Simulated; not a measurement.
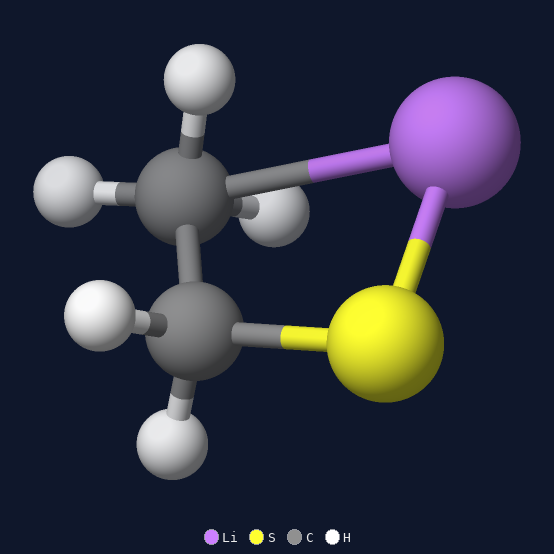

The geometry was computed by an optimisation with PBE0-D4/def2-TZVP. No frequency run is at hand to confirm it as a minimum. Properties computed with RKS PBE0-D4/def2-TZVPP.

What does the calculation give?

The species is C₂H₅LiS.
- HOMO energy (Kohn–Sham orbital): −5.16 eV
- LUMO energy (Kohn–Sham orbital): −1.11 eV
- HOMO–LUMO gap: 4.06 eV
- dispersion correction: −13.5 kJ/mol

Timing: the PBE0-D4/def2-TZVPP run behind this (9 atoms in its input) took 6 s (wall time) on 2 threads of Intel Xeon Platinum 8175M. The host was shared with other jobs. The program was a development build.
